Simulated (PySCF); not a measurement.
F2H6OSi4

```csv
atom,x (Å),y (Å),z (Å)
F,3.2935,0.9501,-0.1763
Si,2.5155,-0.4704,-0.1065
Si,0.4048,0.0964,0.5632
F,0.3609,-0.0688,2.1870
O,-0.5691,-1.1600,0.0482
Si,-2.0986,-0.7149,-0.4014
Si,-1.4053,1.4969,-0.0313
H,2.6484,-0.9785,-1.4714
H,3.3737,-1.2678,0.7705
H,-2.2680,-1.2408,-1.7540
H,-3.0247,-1.3586,0.5267
H,-1.1997,2.3925,-1.1809
H,-2.0358,2.3242,1.0083
```

Geometry: GFN2-xTB.

Level of theory: CAM-B3LYP/def2-SVPD, SCF density, gas phase (PySCF).

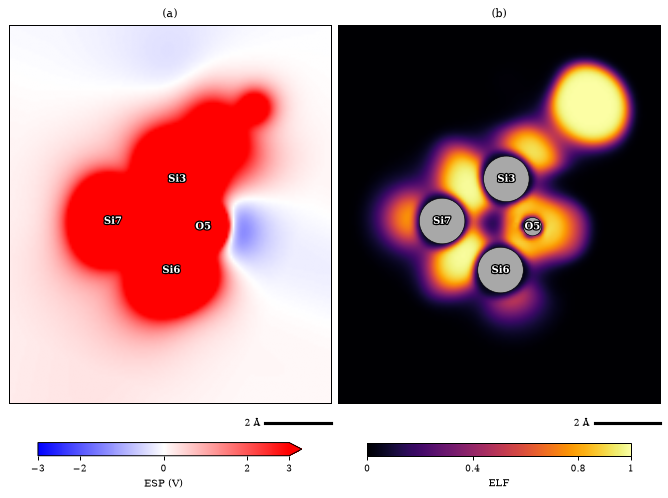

Figure 1. (a) electrostatic potential; (b) ELF on the plane of atoms Si3, O5 and Si6. Grey discs cover the atomic cores in the ELF map.

**Read the bonding off the picture.**

The section cuts through Si and O sites.
Si–O (1.66 Å): the ELF peaks at about 0.90 between the atoms (a polar covalent bond).
Si–Si (2.35 Å): the ELF peaks at about 1 between the atoms: a shared electron pair.
The ELF also peaks beside O5, away from the bonds: lone-pair regions.
In this plane, outside the dense part of the molecule, the potential is most negative (−1.3 V) near O5.

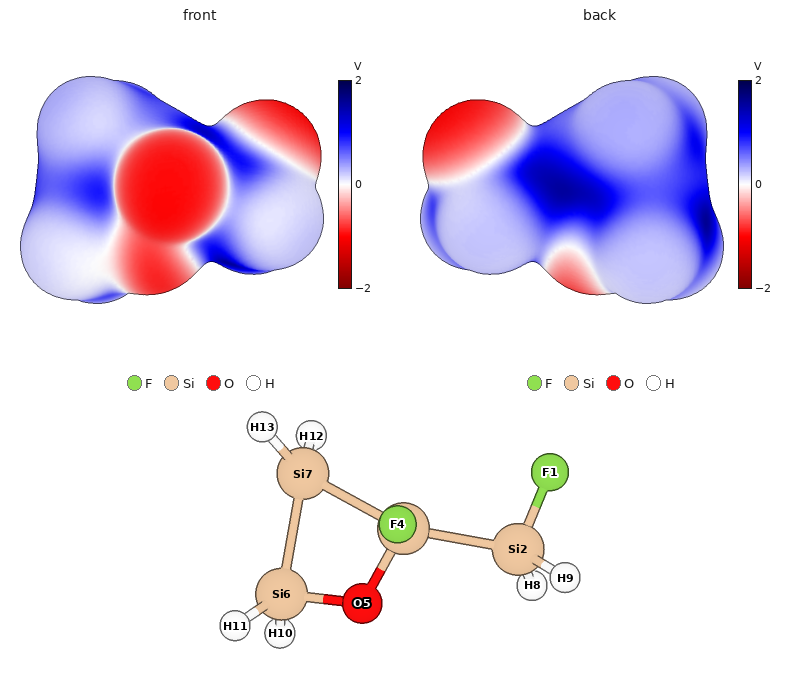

Figure 2. The electrostatic potential painted on the density surface at 0.001 e/bohr³, seen from the front and from behind; the colour scale runs from red (negative) to blue (positive). The bare structure is drawn below in the same view.

**Describe the electrostatic potential map.**

The most negative region (about −1.0 V) lies over F1 and F4, the most positive (about +1.5 V) over Si2, Si3 and Si6.

Cost: the TDDFT CAM-B3LYP/def2-SVPD run behind this (13 atoms in its input) took 91 s on one thread of Intel Xeon at 2.7 GHz, with a peak memory of 0.98 GiB. The host was shared with other jobs.
